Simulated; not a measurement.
# Soft modes of PtC

PtC (space group P6₃/mmc, No. 194), a = 3.348 Å and c = 9.697 Å. The plot shows phonons computed with PBE from force constants that density-functional perturbation theory gave on 3 × 3 × 1 wavevectors (a plane-wave cutoff of 420 eV and 12 × 12 × 4 k-points), at the computed lattice constants.

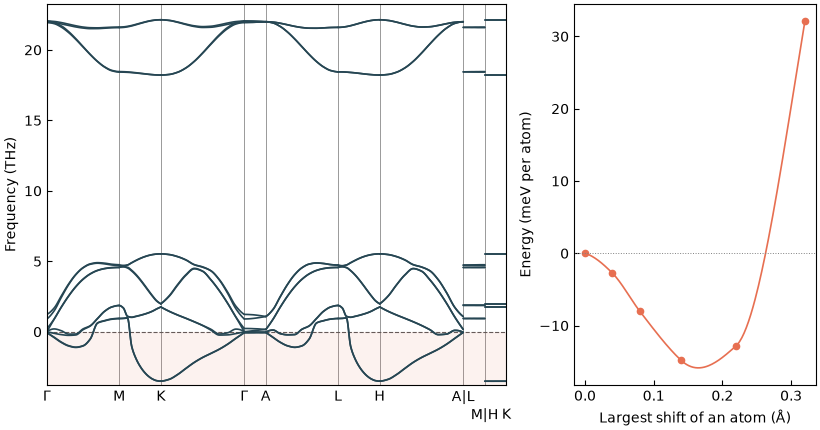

What lies below zero in the plot are imaginary frequencies. Two branches dip below zero; the softest mode has 3.51i THz, at K and H. In the harmonic approximation the energy therefore falls when the atoms are displaced along that mode, so this structure of PtC isn't a minimum of the energy with PBE. In it Pt has 89 % of the kinetic energy. The right-hand panel shows the energy as the atoms are moved along this pattern in the fixed cell: it falls to −14.8 meV per atom at a shift of about 0.14 Å and then rises again, one side of a double well. Interpolated over the whole Brillouin zone, roughly 16 % of the modes are imaginary. Whether the structure survives at higher temperature isn't settled by this: that takes anharmonic calculations.

This is a hypothetical crystal: its structure was drawn up for calculations, not measured. Along one cell axis the force constants reach over a single cell, so the dispersion in that direction is only rough.

Cost of the run (DFPT phonons, PBE, PtC, 4 atoms, k-mesh 12×12×4, cutoff 420 eV, q-mesh 3×3×1): 2.6 min of wall time on 4 threads of Arm Neoverse V1, shared host.
